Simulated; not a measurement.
# Ir: a trial structure relaxed, part 2 of 3

Aim: relax Ir from this start, graphite type (P6_3/mmc, No. 194), and see where it ends.

DFT r2SCAN, scalar-relativistic, plane waves, PAW. The steps go on from the part before.

**4. Coarse relaxation**

input.yaml reads:

```yaml
crystal:
  lattice:
    - [4.2862517507, 0.0, 0.0]
    - [-2.1431258753, 3.7120029031, 0.0]
    - [0.0, 0.0, 4.7154027617]
  atoms:
    - { symbol: Ir, position: [0.0, 0.0, 0.25] }
    - { symbol: Ir, position: [0.0, 0.0, 0.75] }
    - { symbol: Ir, position: [0.3333333333, 0.6666666667, 0.75] }
    - { symbol: Ir, position: [0.6666666667, 0.3333333333, 0.25] }
basis:
  ecutwfc: 500
kpoints:
  mp_grid: { grid: [6, 6, 4] }
hamiltonian:
  xc: r2scan
scf:
  occupations: { method: gaussian, width: 0.1 }
  lower_state_search: "off"
output:
  forces: true
  stress: true
  eigenvalues: true
relax:
  adjacent_minimum: "off"
  f_tol: 0.04
  max_steps: 70
  cell: { stress_tol: 0.4 }
```

Output:

```text
Warning: RAYON_NUM_THREADS=1 ignored (pool sized by the plan → 1); use --threads N
Engine: dft, aarch64-unknown-linux-gnu
Pseudopotentials: kind: paw
Pseudopotential: Ir, paw, valence charge 17, recommended cutoff 500 eV (meta_gga), Ir.paw
Functional definition: r2SCAN
  parameter k0 = 0.174
  parameter k1 = 0.065
  parameter a1 = 4.9479
  exchange = r2scan_x(k0 = k0, k1 = k1, a1 = a1)
  correlation = r2scan_c
Crystal: 4 atoms, lattice volume = 75.025 Å³
Basis set: ecut = 500 eV, 1895 PW (Γ), exchange–correlation on 128×128×144 points (64 copies of the dense FFT grid, shifted against one another)
Bands: 41, of which v1, the nominal top of the filled ones, is band 34 counted from 1 (33 counted from 0)
Symmetry: 24 space group operations
Space group: P63/mmc (ITA 194), of the structure as read, at distance tolerance 4.2e-5 Å
k-points: 21 of 144
Non-local potential: Ir, projectors of the file, l = 0: 3, l = 1: 2, l = 2: 2, l = 3: 1
PAW form: soft (Blöchl's): semilocal exchange-correlation on the pseudo side does not see the compensation charge
PAW frozen core: Ir, regenerated for the run's functional (the file was generated under x = pbe(κ = 0.804, μ = 0.2195149727645171), c = pbe(β = 0.06672455060314922))
PAW one-centre angular grid: Ir, 590 points (default); XC on 160 Gauss nodes
Initial density: superposition of atomic densities (neutral atoms: chi_scale 0, normalization atom), corrected by the library's trained network
Initial wavefunctions: pseudopotential atomic-orbital guess
Functional: x = r2scan, c = r2scan; τ floored in thin density (d = 2e-4 eV/Å³)
SCF iter   1: F=-47788.521681 eV  HF=-47788.719792 eV  |F-HF|=1.98e-1  |Δ(HF+E_count)|=         —  Δρ=2.00e-2  dr2=3.34e-1  dr2_τ=1.48e-1  ethr=1.77e-3  ⟨swp⟩=5.6  Hψ=3174  notcnv=0
preconditioner: auto → Kerker (q_TF=auto, 2.684 Å⁻¹)  [metal: Δε(μ)=0.025 eV  Ē_g=5.925 eV  σ=0.100 eV  W_gap=0.14  n_scr=22 (ndim 8)  ℏωp=25.7 eV  f_vac=0.003  D(μ)=9.32/eV (n_scr^D=144)]
SCF iter   2: F=-47788.557790 eV  HF=-47788.743800 eV  |F-HF|=1.86e-1  |Δ(HF+E_count)|=   2.40e-2  Δρ=1.41e-2  dr2=2.30e-1  dr2_τ=5.51e-2  ethr=4.92e-4  ⟨swp⟩=2.0  Hψ=1228  notcnv=0  defer=24
SCF iter   3: F=-47788.713652 eV  HF=-47788.729906 eV  |F-HF|=1.63e-2  |Δ(HF+E_count)|=   1.39e-2  Δρ=6.66e-3  dr2=3.32e-2  dr2_τ=6.31e-3  ethr=3.39e-4  ⟨swp⟩=1.1  Hψ=923  notcnv=0  defer=24
SCF iter   4: F=-47788.727545 eV  HF=-47788.728256 eV  |F-HF|=7.11e-4  |Δ(HF+E_count)|=   1.65e-3  Δρ=2.10e-3  dr2=3.84e-3  dr2_τ=7.32e-5  ethr=4.89e-5  ⟨swp⟩=2.5  Hψ=1211  notcnv=0  defer=24
SCF iter   5: F=-47788.728638 eV  HF=-47788.728668 eV  |F-HF|=3.05e-5  |Δ(HF+E_count)|=   4.12e-4  Δρ=4.71e-4  dr2=3.09e-4  dr2_τ=5.40e-6  ethr=5.64e-6  ⟨swp⟩=2.2  Hψ=1172  notcnv=0  defer=24
SCF iter   6: F=-47788.728703 eV  HF=-47788.728700 eV  |F-HF|=3.57e-6  |Δ(HF+E_count)|=   3.16e-5  Δρ=1.49e-4  dr2=1.49e-5  dr2_τ=2.99e-6  ethr=4.54e-7  ⟨swp⟩=2.0  Hψ=1288  notcnv=0  defer=24
SCF iter   7: F=-47788.728712 eV  HF=-47788.728711 eV  |F-HF|=7.42e-7  |Δ(HF+E_count)|=   1.12e-5  Δρ=4.20e-5  dr2=1.22e-6  dr2_τ=6.76e-8  ethr=2.19e-8  ⟨swp⟩=2.1  Hψ=1161  notcnv=0  defer=24
SCF iter   8: F=-47788.728712 eV  HF=-47788.728712 eV  |F-HF|=7.62e-8  |Δ(HF+E_count)|=   8.83e-7  Δρ=1.08e-5  dr2=6.37e-8  dr2_τ=5.41e-9  ethr=1.47e-10  ⟨swp⟩=6.3  Hψ=3644  notcnv=0
SCF 1 converged in 8 iterations: F = -47788.728712 eV  dr2 = 6.37e-8
relax step   1: F+E_penalty+E_count = -47788.72871191 eV  Δ(F+E_penalty+E_count) = +0.000e0 eV  max|allowed force component| = 1.966e-17 eV/Å  Δτ_max = 0.0000 Å  P = +0.103 GPa  Ω = 75.025 Å³  (8 SCF iters, dr2 threshold 1.00e-7 eV, accepted)
Crystal: 4 atoms, lattice volume = 75.099 Å³
Basis set: ecut = 500 eV, 1907 PW (Γ), exchange–correlation on 128×128×144 points (64 copies of the dense FFT grid, shifted against one another)
Initial density: handed on by an earlier stage of this run
Initial wavefunctions: those handed on with the density
iter 1 solved again at ethr=9.67e-5 eV; its pass at ethr=3.10e-3 eV (dr2=6.58e-2 eV) is discarded
SCF iter   1: F=-47788.720275 eV  HF=-47788.701792 eV  |F-HF|=1.85e-2  |Δ(HF+E_count)|=         —  Δρ=7.62e-3  dr2=6.54e-2  dr2_τ=1.30e-1  ethr=9.67e-5  ⟨swp⟩=1.2  Hψ=3923  notcnv=0
preconditioner: auto → Kerker (q_TF=auto, 2.684 Å⁻¹)  [metal: Δε(μ)=0.034 eV  Ē_g=5.934 eV  σ=0.100 eV  W_gap=0.19  n_scr=22 (ndim 8)  ℏωp=25.7 eV  f_vac=0.001  D(μ)=10.16/eV (n_scr^D=156)]
SCF iter   2: F=-47788.732909 eV  HF=-47788.782392 eV  |F-HF|=4.95e-2  |Δ(HF+E_count)|=   8.06e-2  Δρ=6.27e-3  dr2=5.60e-2  dr2_τ=1.51e-2  ethr=9.61e-5  ⟨swp⟩=2.0  Hψ=1321  notcnv=0
SCF iter   3: F=-47788.778439 eV  HF=-47788.778344 eV  |F-HF|=9.51e-5  |Δ(HF+E_count)|=   4.05e-3  Δρ=1.99e-3  dr2=1.16e-3  dr2_τ=1.37e-4  ethr=8.23e-5  ⟨swp⟩=1.0  Hψ=970  notcnv=0
SCF iter   4: F=-47788.778661 eV  HF=-47788.778575 eV  |F-HF|=8.69e-5  |Δ(HF+E_count)|=   2.31e-4  Δρ=9.49e-4  dr2=2.69e-4  dr2_τ=2.36e-5  ethr=1.71e-6  ⟨swp⟩=1.1  Hψ=949  notcnv=0
SCF iter   5: F=-47788.778668 eV  HF=-47788.778668 eV  |F-HF|=4.35e-8  |Δ(HF+E_count)|=   9.31e-5  Δρ=1.66e-4  dr2=1.84e-5  dr2_τ=1.71e-6  ethr=3.96e-7  ⟨swp⟩=2.1  Hψ=1023  notcnv=0
SCF iter   6: F=-47788.778678 eV  HF=-47788.778678 eV  |F-HF|=5.84e-7  |Δ(HF+E_count)|=   1.05e-5  Δρ=4.15e-5  dr2=1.87e-6  dr2_τ=1.99e-7  ethr=2.70e-8  ⟨swp⟩=2.0  Hψ=1229  notcnv=0
SCF iter   7: F=-47788.778679 eV  HF=-47788.778679 eV  |F-HF|=3.69e-8  |Δ(HF+E_count)|=   6.27e-7  Δρ=9.35e-6  dr2=5.26e-8  dr2_τ=1.41e-8  ethr=5.88e-10  ⟨swp⟩=5.4  Hψ=3236  notcnv=0
SCF 2 converged in 7 iterations: F = -47788.778679 eV  dr2 = 5.26e-8
relax step   2: F+E_penalty+E_count = -47788.77867888 eV  Δ(F+E_penalty+E_count) = -4.997e-2 eV  max|allowed force component| = 4.091e-17 eV/Å  Δτ_max = 0.0000 Å  P = +0.859 GPa  Ω = 75.099 Å³  energy of the carried Pulay correction = +2.283e-5 eV  (7 SCF iters, dr2 threshold 4.00e-7 eV, accepted)
Crystal: 4 atoms, lattice volume = 75.761 Å³
iter 1 solved again at ethr=5.86e-7 eV; its pass at ethr=3.10e-3 eV (dr2=3.99e-4 eV) is discarded
SCF iter   1: F=-47788.777784 eV  HF=-47788.767562 eV  |F-HF|=1.02e-2  |Δ(HF+E_count)|=         —  Δρ=7.45e-4  dr2=4.92e-4  dr2_τ=1.15e-2  ethr=5.86e-7  ⟨swp⟩=3.1  Hψ=4003  notcnv=0
preconditioner: auto → Kerker (q_TF=auto, 2.680 Å⁻¹)  [metal: Δε(μ)=0.006 eV  Ē_g=5.848 eV  σ=0.100 eV  W_gap=0.03  n_scr=22 (ndim 8)  ℏωp=25.6 eV  f_vac=0.001  D(μ)=9.81/eV (n_scr^D=144)]
SCF iter   2: F=-47788.778204 eV  HF=-47788.778482 eV  |F-HF|=2.79e-4  |Δ(HF+E_count)|=   1.09e-2  Δρ=5.08e-4  dr2=3.44e-4  dr2_τ=9.92e-5  ethr=5.86e-7  ⟨swp⟩=2.0  Hψ=1591  notcnv=0
SCF iter   3: F=-47788.778427 eV  HF=-47788.778453 eV  |F-HF|=2.54e-5  |Δ(HF+E_count)|=   2.99e-5  Δρ=2.70e-4  dr2=5.73e-5  dr2_τ=5.40e-6  ethr=5.05e-7  ⟨swp⟩=1.0  Hψ=861  notcnv=0
SCF iter   4: F=-47788.778414 eV  HF=-47788.778449 eV  |F-HF|=3.49e-5  |Δ(HF+E_count)|=   3.47e-6  Δρ=1.77e-4  dr2=4.70e-5  dr2_τ=6.34e-6  ethr=8.43e-8  ⟨swp⟩=2.5  Hψ=1165  notcnv=0
SCF iter   5: F=-47788.778446 eV  HF=-47788.778446 eV  |F-HF|=6.15e-7  |Δ(HF+E_count)|=   2.63e-6  Δρ=6.38e-5  dr2=2.71e-6  dr2_τ=3.11e-7  ethr=6.92e-8  ⟨swp⟩=2.2  Hψ=1222  notcnv=0
SCF iter   6: F=-47788.778447 eV  HF=-47788.778447 eV  |F-HF|=9.56e-8  |Δ(HF+E_count)|=   2.16e-7  Δρ=2.41e-5  dr2=3.70e-7  dr2_τ=4.63e-8  ethr=5.88e-10  ⟨swp⟩=2.2  Hψ=3210  notcnv=0
SCF 3 converged in 6 iterations: F = -47788.778447 eV  dr2 = 3.70e-7
relax step   3: F+E_penalty+E_count = -47788.77844654 eV  Δ(F+E_penalty+E_count) = +2.323e-4 eV  max|allowed force component| = 3.007e-17 eV/Å  Δτ_max = 0.0000 Å  P = -0.942 GPa  Ω = 75.761 Å³  energy of the carried Pulay correction = -3.784e-4 eV  (6 SCF iters, dr2 threshold 4.00e-7 eV, accepted)
Crystal: 4 atoms, lattice volume = 75.444 Å³
iter 1 solved again at ethr=7.33e-8 eV; its pass at ethr=3.10e-3 eV (dr2=4.98e-5 eV) is discarded
SCF iter   1: F=-47788.779529 eV  HF=-47788.777324 eV  |F-HF|=2.20e-3  |Δ(HF+E_count)|=         —  Δρ=3.09e-4  dr2=6.18e-5  dr2_τ=2.48e-3  ethr=7.33e-8  ⟨swp⟩=3.1  Hψ=4197  notcnv=0
preconditioner: auto → Kerker (q_TF=auto, 2.681 Å⁻¹)  [metal: Δε(μ)=0.005 eV  Ē_g=5.897 eV  σ=0.100 eV  W_gap=0.03  n_scr=22 (ndim 8)  ℏωp=25.7 eV  f_vac=0.001  D(μ)=9.79/eV (n_scr^D=144)]
SCF iter   2: F=-47788.779595 eV  HF=-47788.779632 eV  |F-HF|=3.64e-5  |Δ(HF+E_count)|=   2.31e-3  Δρ=2.17e-4  dr2=5.11e-5  dr2_τ=1.45e-5  ethr=7.33e-8  ⟨swp⟩=2.0  Hψ=1595  notcnv=0
SCF iter   3: F=-47788.779619 eV  HF=-47788.779626 eV  |F-HF|=6.89e-6  |Δ(HF+E_count)|=   5.84e-6  Δρ=1.23e-4  dr2=1.51e-5  dr2_τ=1.07e-6  ethr=7.33e-8  ⟨swp⟩=1.0  Hψ=861  notcnv=0
SCF iter   4: F=-47788.779620 eV  HF=-47788.779625 eV  |F-HF|=5.01e-6  |Δ(HF+E_count)|=   1.06e-6  Δρ=8.77e-5  dr2=8.71e-6  dr2_τ=9.26e-7  ethr=2.21e-8  ⟨swp⟩=1.1  Hψ=865  notcnv=0
SCF iter   5: F=-47788.779624 eV  HF=-47788.779624 eV  |F-HF|=1.38e-8  |Δ(HF+E_count)|=   6.78e-7  Δρ=2.04e-5  dr2=2.79e-7  dr2_τ=2.88e-8  ethr=5.88e-10  ⟨swp⟩=3.0  Hψ=3452  notcnv=0
SCF 4 converged in 5 iterations: F = -47788.779624 eV  dr2 = 2.79e-7
relax step   4: F+E_penalty+E_count = -47788.77962432 eV  Δ(F+E_penalty+E_count) = -1.178e-3 eV  max|allowed force component| = 2.645e-17 eV/Å  Δτ_max = 0.0000 Å  P = -0.023 GPa  Ω = 75.444 Å³  energy of the carried Pulay correction = -1.832e-4 eV  (5 SCF iters, dr2 threshold 4.00e-7 eV, accepted)
Initial wavefunctions: pseudopotential atomic-orbital guess (no wavefunctions were taken with the density)
iter 1 solved again at ethr=1.60e-7 eV; its pass at ethr=3.10e-3 eV (dr2=1.09e-4 eV) is discarded
SCF iter   1: F=-47788.779962 eV  HF=-47788.779649 eV  |F-HF|=3.13e-4  |Δ(HF+E_count)|=         —  Δρ=2.47e-4  dr2=1.82e-6  dr2_τ=8.77e-6  ethr=1.60e-7  ⟨swp⟩=3.4  Hψ=5163  notcnv=0
preconditioner: auto → Kerker (q_TF=auto, 2.681 Å⁻¹)  [metal: Δε(μ)=0.009 eV  Ē_g=5.883 eV  σ=0.100 eV  W_gap=0.05  n_scr=22 (ndim 8)  ℏωp=25.7 eV  f_vac=0.001  D(μ)=9.76/eV (n_scr^D=144)]
SCF iter   2: F=-47788.779953 eV  HF=-47788.779853 eV  |F-HF|=1.00e-4  |Δ(HF+E_count)|=   2.04e-4  Δρ=1.25e-4  dr2=5.13e-7  dr2_τ=4.80e-6  ethr=2.67e-9  ⟨swp⟩=2.0  Hψ=1252  notcnv=0
SCF iter   3: F=-47788.779953 eV  HF=-47788.779952 eV  |F-HF|=2.00e-7  |Δ(HF+E_count)|=   9.97e-5  Δρ=2.48e-5  dr2=6.93e-7  dr2_τ=1.65e-7  ethr=7.54e-10  ⟨swp⟩=2.0  Hψ=1492  notcnv=0
SCF iter   4: F=-47788.779953 eV  HF=-47788.779953 eV  |F-HF|=1.80e-8  |Δ(HF+E_count)|=   7.45e-7  Δρ=6.03e-6  dr2=2.70e-8  dr2_τ=2.66e-9  ethr=7.54e-10  ⟨swp⟩=1.0  Hψ=862  notcnv=0
SCF iter   5: F=-47788.779953 eV  HF=-47788.779953 eV  |F-HF|=1.87e-8  |Δ(HF+E_count)|=   6.29e-9  Δρ=2.51e-6  dr2=4.10e-9  dr2_τ=1.20e-9  ethr=3.97e-11  ⟨swp⟩=2.0  Hψ=1247  notcnv=0
SCF iter   6: F=-47788.779953 eV  HF=-47788.779953 eV  |F-HF|=0.00e0  |Δ(HF+E_count)|=   1.95e-8  Δρ=7.30e-7  dr2=4.86e-10  dr2_τ=9.09e-11  ethr=3.76e-12  ⟨swp⟩=4.0  Hψ=2726  notcnv=0
SCF 5 converged in 6 iterations: F = -47788.779953 eV  dr2 = 4.86e-10
relax step   5: F+E_penalty+E_count = -47788.77995314 eV  Δ(F+E_penalty+E_count) = -3.288e-4 eV  max|allowed force component| = 2.486e-17 eV/Å  Δτ_max = 0.0000 Å  P = -0.021 GPa  Ω = 75.444 Å³  stress off target by 5.10e-2 GPa  SCF on the basis re-selected at this cell (its energy is not comparable with the rows above)  (6 SCF iters)
basis re-selected at this cell: Δ(F+E_penalty+E_count) = -3.288e-4 eV, ΔP = +0.002 GPa vs the last step (what re-selecting the basis moved, of the pressure what is left beyond the Pulay correction that the steps carried, after the strain that the cell walked since its last selection, with what the two solves' SCF thresholds leave and, on support functions, any second-order correction that the steps lacked; it is no measure of the basis error at this ecutwfc). This SCF's stress stands 5.10e-2 GPa from its target on what of the cell is left free (relax.cell.stress_tol is 4.00e-1 GPa) and its largest allowed force component is 2.49e-17 eV/Å (relax.f_tol is 4.00e-2 eV/Å): within both
SCF converged after 6 iterations
Free energy (F): -47788.779953 eV
Harris-Foulkes:  -47788.779953 eV  (|F-HF|=0.00e0)
Internal energy: -47788.731151 eV  (E = F + TS)
E sigma→0 (E₀):  -47788.755552 eV
Entropy (-TS):   -0.048803 eV (-12.201 meV/atom)
Fermi energy:    17.774668 eV
--- Per-component energies (eV) ---
  E_band       = -887.575590
  E_kinetic    = 2488.953752
  E_local      = -6340.300690  (includes V_loc(G=0)·N_el)
  E_nonlocal   = 303.997245
  E_hartree    = 2431.574847
  E_xc         = -1014.353334
  E_vxc        = -1323.164620  (∫ρ·V_xc dr)
  E_paw        = -37001.489262  (= ΣΔE_a)
  E_vpaw       = -962.751387  (= ΣTr[D̂ρ^β])
  E_aug_tail   = -0.000074  (compensation charges beyond the density's cutoff)
  E_vtau       = 82.540765  (kinetic-family band-sum trace: ∫τ·v_τ [+ j·A + Jᵃ·Aᵃ] dr)
  E_ewald      = -8655.846061
  E_core_change = -1.267574  (= ΣΔE_core)
  E_smearing   = -0.048803  (= −TS)
  E_closure    = 0.000000  (closes the sum)
  Σ components = -47788.779953   (vs F -47788.779953, Δ=0.00e0)
--- Forces (eV/Å), atoms counted from 1 ---
  atom   1  Ir     0.00000000     0.00000000     0.00000000
  atom   2  Ir    -0.00000000    -0.00000000    -0.00000000
  atom   3  Ir    -0.00000000    -0.00000000    -0.00000000
  atom   4  Ir     0.00000000     0.00000000     0.00000000
  max |Σ_I F_I| component: 0.00e0 eV/Å
--- Stress (GPa, compression-positive) ---
       -0.050973       0.000000      -0.000000
        0.000000      -0.050973      -0.000000
       -0.000000      -0.000000       0.038609
  P = ⅓ Tr σ = -0.0211 GPa (-0.211 kbar)
--- Band table (eV; the first three rows and the last of 21) ---
  k-point 0: bands = ["-77.0019", "-76.8911", "-76.1636", "-76.1612", "-34.0322", "-33.4488", "-33.4488", "-33.3239", "-33.3239", "-32.6999", "-32.4018", "-32.4018", "-32.3967", "-32.3967", "-32.1915", "-32.1492", "8.7892", "10.9155", "11.9902", "12.0507", "12.0507", "13.9422", "13.9422", "14.4623", "14.4623", "14.9490", "14.9490", "15.1698", "15.1698", "15.4570", "15.4570", "16.2816", "17.6993", "17.6993", "17.9029", "18.1643", "18.1643", "18.3509", "23.9858", "25.4090", "25.4090"]
  k-point 1: bands = ["-76.9857", "-76.9075", "-76.1633", "-76.1616", "-33.8463", "-33.4303", "-33.4303", "-33.3420", "-33.3420", "-32.9044", "-32.4015", "-32.4015", "-32.3979", "-32.3979", "-32.1859", "-32.1567", "9.4082", "11.6399", "11.6857", "12.4201", "12.4201", "14.0605", "14.0605", "14.0664", "14.0664", "14.6738", "14.6738", "15.2447", "15.2447", "15.9585", "15.9585", "16.0362", "16.3389", "17.4190", "17.4190", "17.5849", "17.5849", "18.3610", "24.5970", "26.2834", "26.2834"]
  k-point 2: bands = ["-76.9467", "-76.9467", "-76.1625", "-76.1625", "-33.3859", "-33.3859", "-33.3859", "-33.3859", "-33.3849", "-33.3849", "-32.4001", "-32.4001", "-32.4001", "-32.4001", "-32.1720", "-32.1720", "10.6794", "10.6794", "13.2651", "13.2651", "13.2651", "13.2651", "13.7435", "13.7435", "14.3792", "14.3792", "14.3792", "14.3792", "15.6537", "15.6537", "15.6537", "15.6537", "16.7973", "16.7973", "17.2256", "17.2256", "17.2256", "17.2256", "26.0802", "26.0802", "27.5082"]
  k-point 20: bands = ["-76.9404", "-76.9404", "-76.1693", "-76.1693", "-33.4623", "-33.4623", "-33.3777", "-33.3777", "-33.1826", "-33.1826", "-32.6122", "-32.6122", "-32.3173", "-32.3173", "-32.1796", "-32.1796", "11.9237", "11.9237", "12.1505", "12.1505", "12.9347", "12.9347", "13.5782", "13.5782", "13.8153", "13.8153", "14.0219", "14.0219", "16.0014", "16.0014", "16.7617", "16.7617", "17.8097", "17.8097", "19.1345", "19.1345", "19.3217", "19.3217", "19.6597", "19.6597", "19.9610"]
--- Relaxed structure (4 steps of the walk, 4 accepted, 1 SCFs on fresh bases) ---
  F+E_penalty+E_count = -47788.77995314 eV   max|allowed force component| = 2.486e-17 eV/Å   (the final SCF, on the basis selected at the relaxed cell)
  cell:  # Å, volume = 75.4439 Å³
    - [4.243471559695204, -2.857956721560642e-11, 3.9145324545694255e-34]
    - [-2.121735779822852, 3.6749541709471116, 2.5628465055730787e-34]
    - [2.870977289072548e-34, 6.459698900413233e-34, 4.837831618801717]
  atoms:
    - { symbol: Ir, position: [-3.279192971884853e-34, -1.8591712203866525e-34, 0.24999999999999997] }
    - { symbol: Ir, position: [-1.4614017170898718e-34, -9.944404202045389e-35, 0.7499999999999998] }
    - { symbol: Ir, position: [0.33333333333333326, 0.6666666666666666, 0.7499999999999998] }
    - { symbol: Ir, position: [0.6666666666666667, 0.3333333333333333, 0.24999999999999997] }
```

Run time: 48 s. Hardware: 1 thread of an Arm CPU, shared host; peak memory 0.52 GiB.

Relaxation path:

| step | E - E(step 1) (eV/cell) | largest force component (eV/Å) | pressure (GPa) | volume (Å³) |
| --- | --- | --- | --- | --- |
| 1 | 0.0000 | 0.0000 | 0.10 | 75.02 |
| 2 | -0.0500 | 0.0000 | 0.86 | 75.10 |
| 3 | -0.0497 | 0.0000 | -0.94 | 75.76 |
| 4 | -0.0509 | 0.0000 | -0.02 | 75.44 |
| 5 | -0.0512 | 0.0000 | -0.02 | 75.44 |

Step 1 is the start. Step 5 repeats the geometry before it on a plane-wave basis chosen anew for that cell, so its energy need not be comparable with the rows above.

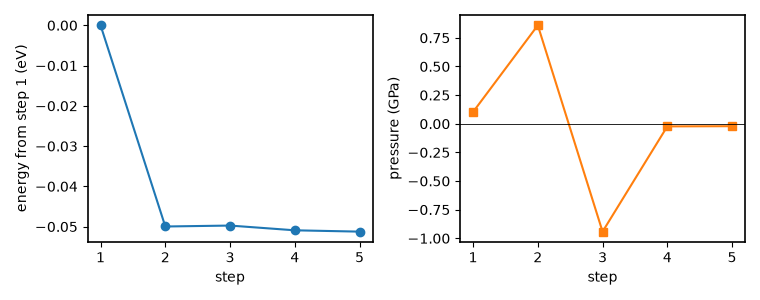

Energy and pressure along the relaxation.

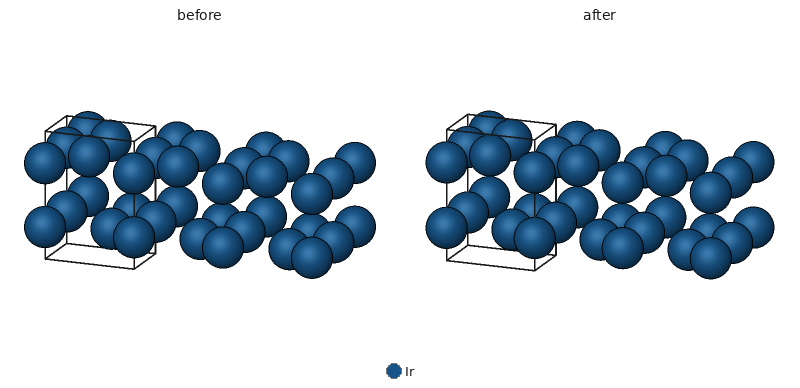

The structure before (left) and after (right) the relaxation, drawn at the same scale.

|  | before | after | change |
| --- | --- | --- | --- |
| a (Å) | 4.286 | 4.243 | -1.0 % |
| b (Å) | 4.286 | 4.243 | -1.0 % |
| c (Å) | 4.715 | 4.838 | +2.6 % |
| volume (Å³/atom) | 18.76 | 18.86 | +0.6 % |
| shortest distance (Å) | 2.358 | 2.419 | +2.6 % |
| space group (0.01 Å) | P6_3/mmc | P6_3/mmc | same |

The run keeps the 24 symmetry operations of the start, so it could not have lowered the symmetry.

(Part 2 of 3 ends here.)
